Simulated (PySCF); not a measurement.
# Run report: C6H11NO, spin–spin coupling calculation

System: C6H11NO.
Method: B3LYP/6-31G* H:pcJ-1 indirect spin-spin coupling, non-relativistic, gas phase (PySCF 2.14.0).

The geometry comes from this level: GFN2-xTB.

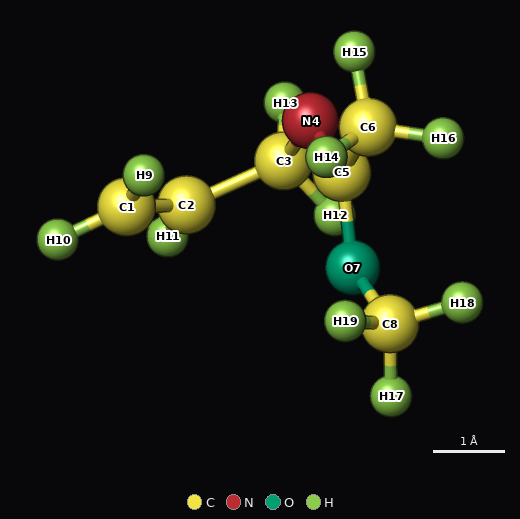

Figure 1. The structure (ball-and-stick view, seen at a tilt; atoms are numbered from 1 in the order of the input). Bond lengths as drawn: C–C 1.32 to 1.50 Å, C–H 1.08 to 1.10 Å, C–N 1.26 to 1.44 Å and C–O 1.36 to 1.41 Å.

### Input
```
{"job": {"xc": "B3LYP", "basis": {"default": "6-31G*", "H": "pcJ-1"}, "nuclei": ["H", "F", "P", "Si", "B"], "kind": "j"}, "charge": 0, "multiplicity": 1}
C      2.457269    -0.616416    -0.435695
C      1.866098    -0.271816    -1.562902
C      0.409391    -0.449752    -1.881580
N     -0.363524    -1.022633    -0.809915
C     -0.773710    -0.309231     0.141810
C     -1.566493    -0.952569     1.237266
O     -0.521700     1.029879     0.186845
C     -1.015161     1.811129     1.247354
H      1.910255    -1.076479     0.369988
H      3.510536    -0.459472    -0.275714
H      2.433583     0.180000    -2.366806
H      0.007673     0.527194    -2.188225
H      0.321232    -1.137616    -2.731051
H     -1.069099    -0.828670     2.198175
H     -1.654928    -2.010155     1.013084
H     -2.561195    -0.514493     1.303467
H     -0.673881     2.826693     1.049954
H     -2.108607     1.801748     1.284859
H     -0.617545     1.481910     2.211625
```

The first line tells a small driver script what to run in PySCF; the rest is the geometry in Å.

Hardware: 1 CPU thread, shared host.

Run as:
```bash
OMP_NUM_THREADS=1 python <driver script> task.json out
```

### What the program printed
```
coarse grid: 15488 points
cycle   1  E = -365.1439083838  dE =  1.006e+00  |g| = 7.152e-01  |ddm| = 3.780e+00
cycle   2  E = -365.0357542098  dE =  1.082e-01  |g| = 1.025e+00  |ddm| = 1.483e+00
cycle   3  E = -365.2548983543  dE = -2.191e-01  |g| = 1.562e-01  |ddm| = 9.115e-01
cycle   4  E = -365.2597682234  dE = -4.870e-03  |g| = 6.221e-02  |ddm| = 1.649e-01
cycle   5  E = -365.2604864771  dE = -7.183e-04  |g| = 2.664e-02  |ddm| = 6.926e-02
cycle   6  E = -365.2606351917  dE = -1.487e-04  |g| = 4.132e-03  |ddm| = 2.368e-02
cycle   7  E = -365.2606388227  dE = -3.631e-06  |g| = 6.594e-04  |ddm| = 3.870e-03
final grid: 148544 points
cycle   8  E = -365.1976106064  dE = -5.504e-05  |g| = 7.433e-03  |ddm| = 3.036e-02
cycle   9  E = -365.1976062005  dE =  4.406e-06  |g| = 8.758e-03  |ddm| = 1.353e-02
cycle  10  E = -365.1976245017  dE = -1.830e-05  |g| = 1.590e-03  |ddm| = 7.445e-03
cycle  11  E = -365.1976249910  dE = -4.893e-07  |g| = 3.259e-04  |ddm| = 1.468e-03
cycle  12  E = -365.1976250075  dE = -1.654e-08  |g| = 1.757e-04  |ddm| = 4.074e-04
cycle  13  E = -365.1976250142  dE = -6.710e-09  |g| = 3.661e-05  |ddm| = 1.692e-04
cycle  14  E = -365.1976250145  dE = -2.678e-10  |g| = 1.065e-05  |ddm| = 3.291e-05
```

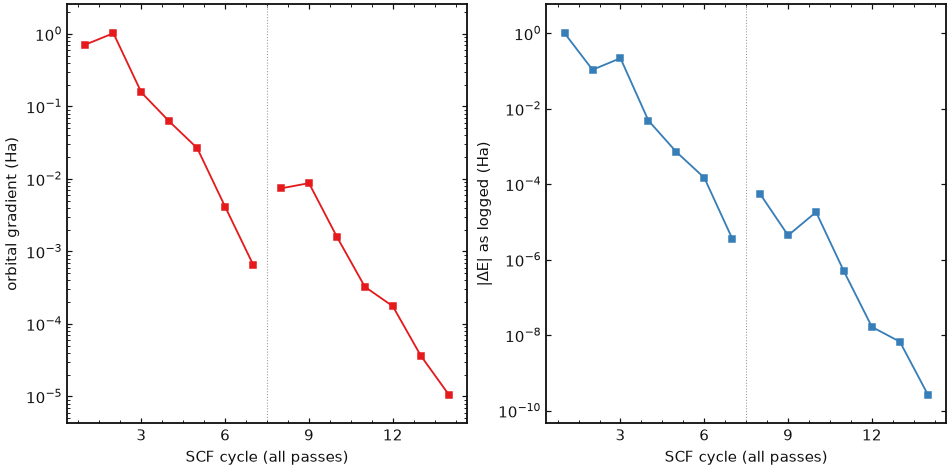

Figure 2. Convergence of the self-consistent field: orbital gradient and size of the energy change against the SCF cycle. The dotted line marks the change from a coarse to the final integration grid. The first 7 cycles use a coarse grid, the final grid takes over at cycle 8, and the field converges after 14 cycles in all.

```
converged SCF energy = -365.1976250145

Indirect spin-spin couplings (Hz)
  i      j    bonds     total        FC       PSO       DSO        SD
  8 H    9 H    2      0.251     0.864     2.684    -3.297         -
  8 H   10 H    3     16.587    18.193     1.586    -3.192         -
  8 H   11 H    4     -3.534    -3.050     0.864    -1.347         -
  8 H   12 H    4     -3.835    -3.410     0.732    -1.157         -
  8 H   13 H    7      0.353     0.034    -0.803     1.122         -
  8 H   14 H    7      0.169     0.011    -0.401     0.559         -
  8 H   15 H    7     -0.211     0.003     0.477    -0.692         -
  8 H   17 H    8     -0.226    -0.001     0.485    -0.710         -
  8 H   18 H    8      0.161    -0.001    -0.429     0.591         -
  9 H   10 H    3     11.524    12.066     0.129    -0.672         -
  9 H   11 H    4     -3.635    -3.081     1.023    -1.577         -
  9 H   12 H    4     -3.913    -3.344     1.043    -1.612         -
  9 H   14 H    7     -0.236    -0.001     0.490    -0.724         -
  9 H   15 H    7     -0.310     0.006     0.685    -1.001         -
  9 H   17 H    8     -0.295    -0.002     0.633    -0.925         -
 10 H   11 H    3      4.864     4.761     0.209    -0.106         -
 10 H   12 H    3      3.416     3.445     0.472    -0.501         -
 10 H   13 H    6      0.283     0.614     0.638    -0.969         -
 10 H   14 H    6     -0.264     0.074     0.701    -1.039         -
 10 H   15 H    6     -0.364    -0.016     0.746    -1.093         -
 10 H   17 H    7     -0.283     0.011     0.646    -0.940         -
 10 H   18 H    7     -0.208     0.050     0.513    -0.771         -
 11 H   12 H    2    -16.818   -16.592     1.690    -1.916         -
 11 H   13 H    5      0.798     1.216     0.854    -1.272         -
 11 H   14 H    5     -0.374     0.009     0.805    -1.188         -
 11 H   15 H    5      1.960     2.222     0.485    -0.747         -
 11 H   17 H    6      0.288     0.448     0.275    -0.434         -
 11 H   18 H    6     -0.243     0.083     0.692    -1.017         -
 12 H   14 H    5     -0.251    -0.070     0.422    -0.604         -
 12 H   15 H    5      0.305     0.641     0.720    -1.056         -
 12 H   16 H    6     -0.218     0.112     0.744    -1.074         -
 12 H   17 H    6     -0.291     0.045     0.706    -1.042         -
 13 H   14 H    2    -14.559   -14.095     2.025    -2.489         -
 13 H   15 H    2    -17.340   -17.025     2.036    -2.351         -
 14 H   15 H    2    -14.633   -14.162     2.035    -2.505         -
 14 H   16 H    5     -0.210     0.329     1.199    -1.738         -
 15 H   18 H    5      0.188     0.102    -0.130     0.216         -
 16 H   17 H    2    -12.690   -12.112     1.938    -2.517         -
 16 H   18 H    2    -12.881   -12.307     1.923    -2.497         -
 17 H   18 H    2     -9.406    -8.897     1.859    -2.369         -
```

### Summary

```csv
quantity,value
outcome,converged
total energy,−365.197625 hartree
HOMO,−6.38 eV
LUMO,0.79 eV
dipole moment,2.89 D
wall time,44 s
peak memory,1 GiB
```

Hardware used: one thread of Arm Neoverse V1. The machine was shared with other jobs.
